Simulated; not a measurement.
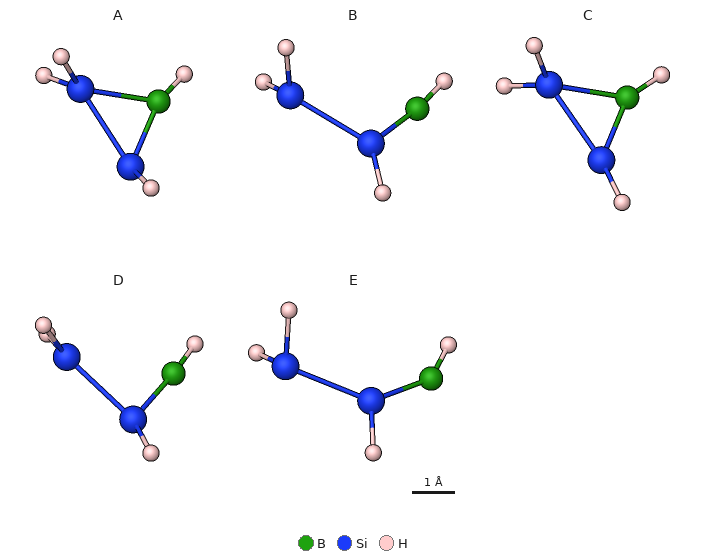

5 geometries from one relaxation of BSi2H4 (multiplicity 2), in shuffled order. Style: ball-and-stick. Shown at a tilt.

Method: UKS PBE0-D4/def2-TZVP. (force threshold 0.005 eV/Å; at most 200 steps)

Order the frames from highest to lowest energy.

E, B, D, A, C. They are steps 0, 4, 7, 10, 25, at +1.557 eV, +0.956 eV, +0.649 eV, +0.106 eV relative to the last. The energy falls by 1.557 eV in 23 accepted moves (25 points after the start). Largest force component: 0.96 eV/Å at the start, 0.0026 eV/Å at the end. The line search rejected the trial steps at points 13, 16 of the run, counted from 0. The atom that moves furthest after the best rigid fit is the B atom (1.03 Å). Largest moves by element: B 1.03 Å, Si 0.94 Å, H 0.58 Å. Near-neighbour distances that change, for instance: B–Si 3.800 → 2.060 Å, B–Si 1.839 → 1.908 Å, Si–Si 2.272 → 2.236 Å, B–H 1.163 → 1.187 Å. Bond angles that change, for instance: B–Si–Si 134.9° → 59.0°, Si–Si–H 104.9° → 144.9°, B–Si–H 120.3° → 139.8°.

A run of the PBE0-D4/def2-TZVP relaxation behind this (7 atoms in its input) took 1.7 min of wall time on 2 threads of Arm Neoverse V2. Command: `dft run in.yaml --threads 2 --pin off --events-out ev --progress --plain --max-ram 4352MiB`. The host was shared, so the time is rough. The program was a development build.
